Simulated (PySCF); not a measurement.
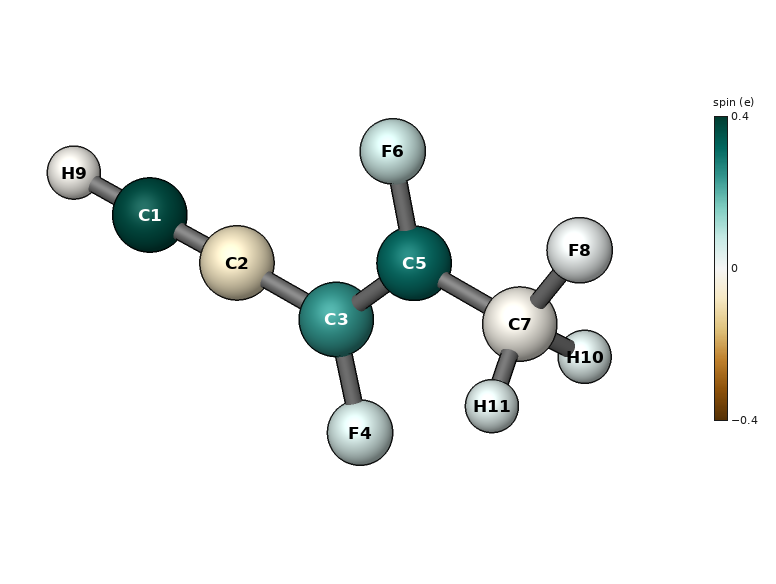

Atoms are coloured by their Mulliken spin populations. The species has charge +1 and is a spin doublet. Computed geometry: GFN2-xTB optimisation. No frequency run is at hand to confirm it as a minimum. Method: UKS B3LYP, pcH-1 on C F H, non-relativistic (PySCF 2.14.0).

Give the Mulliken spin populations atom by atom.

| atom | value (e) |
| --- | --- |
| C1 | 0.37 |
| C2 | −0.08 |
| C3 | 0.24 |
| F4 | 0.05 |
| C5 | 0.31 |
| F6 | 0.06 |
| C7 | −0.02 |
| F8 | 0.01 |
| H9 | −0.01 |
| H10 | 0.03 |
| H11 | 0.03 |

Mulliken values depend strongly on the basis set.

The PySCF run behind this (11 atoms in its input) took 44 s on one thread of AMD EPYC 7B13, with a peak memory of 0.88 GiB. The host was shared, so the time is rough.
